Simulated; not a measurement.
**Single-point calculation, with input and output: EuCuO$_{2}$ (part 1 of 2)**

The run: single-point calculation of EuCuO$_{2}$ (R-3m, 8 atoms in the cell). Method and program: DFT LDA+U, scalar-relativistic, plane waves, PAW, Ueff = 5 eV on Eu atom 2 f; Ueff = 5 eV on Eu atom 6 f, spin-polarised.

The structure was built on a prototype by a generator; it need not be a known phase. It belongs to a series of runs on one base structure; here: ferromagnetic start, free, symmetry kept, no search. Figures and captions count atoms from 1; the log counts them from 0 in places.

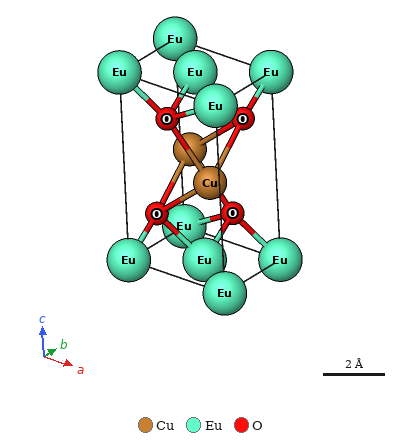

**Figure 1.** The structure (ball-and-stick view of the reduced cell, seen slightly off an axis). An atom can appear more than once, as a periodic image.

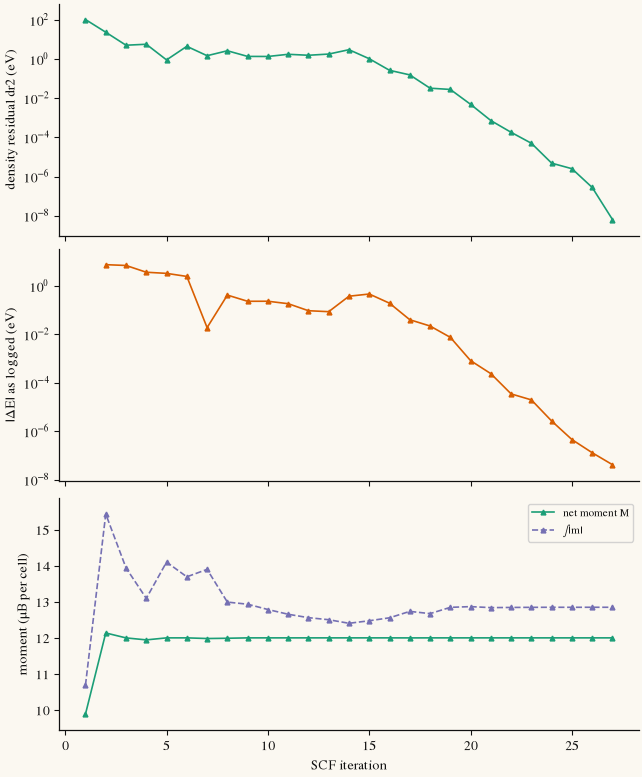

**Figure 2.** Convergence of the self-consistent field: density residual dr2, size of the energy change and magnetic moment against the SCF iteration. The residual comes down, with one marked jump up, by a factor of about 5, at step 6. The net moment goes from 9.9 to 12.0 μB per cell.

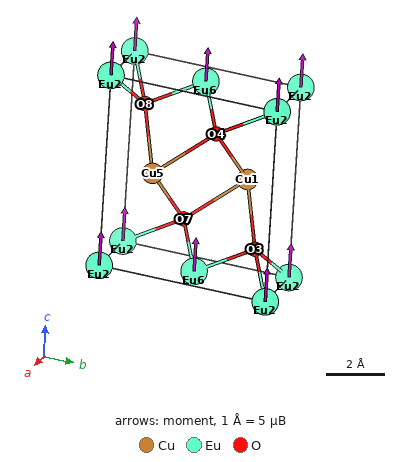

**Figure 3.** Magnetic moments of the sites as pink arrows (ball-and-stick view of the reduced cell, seen slightly off an axis; atoms are numbered from 1 in the order of the input); small moments hardly show. The run is collinear, so the axis drawn is arbitrary. Site moments: Eu2, Eu6 (5.97 μB); all 4 O atoms (−0.07 μB); Cu1, Cu5 (−0.05 μB). They are counted near the atoms and needn't add up to the moment of the cell.

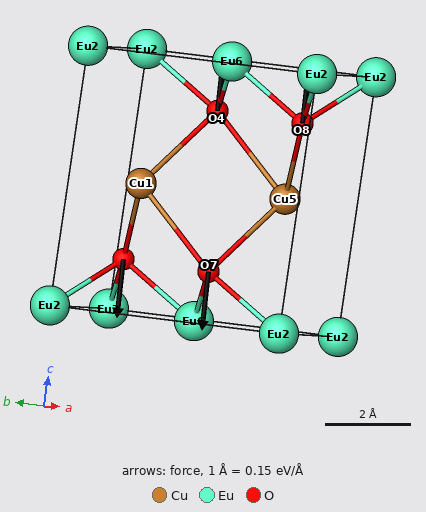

**Figure 4.** Forces on the atoms as black arrows (ball-and-stick view of the reduced cell, seen at an oblique angle; atoms are numbered from 1 in the order of the input). The largest act on all 4 O atoms (0.21 eV/Å). The geometry is not a stationary point of this energy.

The input and output of the run follow.

## The input
```yaml
crystal:
  lattice:
    - [1.72837404, 0.99787722, 6.27465731]
    - [-1.72837404, 0.99787722, 6.27465731]
    - [0.0, -3.99150888, 12.54931462]
  atoms:
    - { symbol: Cu, position: [0.5, 0.5, 0.25] }
    - { symbol: Eu, position: [0.0, 0.0, 0.0], spin: 6.0 }
    - { symbol: O, position: [0.2667, 0.2667, 0.13335] }
    - { symbol: O, position: [0.7333, 0.7333, 0.36665] }
    - { symbol: Cu, position: [0.5, 0.5, 0.75] }
    - { symbol: Eu, position: [0.0, 0.0, 0.5], spin: 6.0 }
    - { symbol: O, position: [0.2667, 0.2667, 0.63335] }
    - { symbol: O, position: [0.7333, 0.7333, 0.86665] }
basis:
  ecutwfc: 420
  ecutrho_ratio: 4
kpoints:
  mp_grid: { grid: [6, 6, 3] }
hamiltonian:
  xc: lda
  hubbard:
    sites: [{ site: 1, l: f, u_eff: 5.0 }, { site: 5, l: f, u_eff: 5.0 }]
scf:
  occupations: { method: gaussian, width: 0.05 }
  lower_state_search: "off"
  max_iter: 150
output:
  forces: true
  stress: true
  eigenvalues: true
  populations: true
  hubbard: { sites: [{ site: 1, l: f }, { site: 5, l: f }] }
magnetization:
  spin_polarized: true
```

Launched with:
```bash
dft run input.yaml --threads 8 --pin off --max-ram 12288MiB --backend cpu --events-out ev --progress --plain --runs-dir out
```

## What the program printed
```
basis.fft_grid_basis auto: the FFT boxes are laid along the combinations [[1, -1, 0], [0, 1, 0], [-1, -1, 1]] of the cell's own vectors, 3.457, 6.584 and 5.987 Å long. The dense box has 24×45×45 points. Along the cell's own vectors, as sized, it would have 45×45×90, 3.75 times as many. Of the 8 symmetry operations that the crystal satisfies within crystal.symmetry.tolerance (time reversal apart; of a slab, those that keep its plane) the dense box along the cell's own vectors carries 8, and the one as laid loses 6 of those. basis.fft_grid_basis: typed keeps the cell's own vectors: state it where this run's energies or levels are differenced outside the engine with another run's, or held beside a run that keeps those vectors.
Cu: projections on atomic orbitals take those of the free atom [Ne] 3s2 3p6 3d10 4s1, of charge +0.00 (hamiltonian.pseudopotentials.projection_atoms); the dataset's partial waves leave at most 2.0e-6 of an orbital's norm unspanned inside its sphere
Eu: projections on atomic orbitals take those of the free atom [Kr 4d10] 4f7 5s2 5p6 5d0 6s2, of charge +0.00 (hamiltonian.pseudopotentials.projection_atoms); the dataset's partial waves leave at most 1.0e-3 of an orbital's norm unspanned inside its sphere
O: projections on atomic orbitals take those of the free atom [He] 2s2 2p4, of charge +0.00 (hamiltonian.pseudopotentials.projection_atoms); the dataset's partial waves leave at most 1.9e-8 of an orbital's norm unspanned inside its sphere
Engine: dft, aarch64-unknown-linux-gnu
Pseudopotentials: kind: paw
Pseudopotential: Cu, paw, valence charge 19, recommended cutoff 420 eV (normal), Cu.paw
Pseudopotential: Eu, paw, valence charge 17, recommended cutoff 420 eV (normal), Eu.paw
Pseudopotential: O, paw, valence charge 6, recommended cutoff 420 eV (normal), O.paw
Functional definition: SPW92
  exchange = slater_x
  correlation = pw_c
Crystal: 8 atoms, lattice volume = 129.863 Å³
Basis set: ecut = 420 eV, 2509 PW (Γ), FFT grids on a1−a2, a2, −a1−a2+a3
Bands: 65, of which v1, the nominal top of the filled ones, is band 48 counted from 1 (47 counted from 0)
Symmetry: 8 space group operations
Space group: R-3m (ITA 166), of the structure as read, at distance tolerance 5.1e-5 Å
Magnetic group: BNS 166.97 (UNI 1327), of the structure as read, at distance tolerance 5.1e-5 Å
k-points: 34 of 108
Non-local potential: Cu, projectors of the file, l = 0: 3, l = 1: 2, l = 2: 3, l = 3: 1
Non-local potential: Eu, projectors of the file, l = 0: 3, l = 1: 2, l = 2: 2, l = 3: 3
Non-local potential: O, projectors of the file, l = 0: 2, l = 1: 2, l = 2: 1
PAW form: soft (Blöchl's): semilocal exchange-correlation on the pseudo side does not see the compensation charge
PAW frozen core: Cu, regenerated for the run's functional, and the local potential with it (the file was generated under x = pbe(κ = 0.804, μ = 0.2195149727645171), c = pbe(β = 0.06672455060314922))
PAW frozen core: Eu, regenerated for the run's functional, and the local potential with it (the file was generated under x = pbe(κ = 0.804, μ = 0.2195149727645171), c = pbe(β = 0.06672455060314922))
PAW frozen core: O, regenerated for the run's functional, and the local potential with it (the file was generated under x = pbe(κ = 0.804, μ = 0.2195149727645171), c = pbe(β = 0.06672455060314922))
PAW one-centre angular grid: Cu, 590 points (default); XC on 64 Gauss nodes
PAW one-centre angular grid: Eu, 590 points (default); XC on 64 Gauss nodes
PAW one-centre angular grid: O, 110 points (default); XC on 64 Gauss nodes
Initial density: superposition of atomic densities (chi_scale 0.1, normalization cell, long waves kept whole (reshape's long-wave potential 1.19 eV rms))
Starting moments: Σ|m| = 12 μB on 2 of 8 sites
Initial wavefunctions: pseudopotential atomic-orbital guess
Functional: x = slater, c = lda
```

Timing: the run behind this (8 atoms in its input) took 18 s of wall time on 8 threads of Arm Neoverse V1, with a peak memory of 1.1 GiB. The host was shared, and the program was a development build.
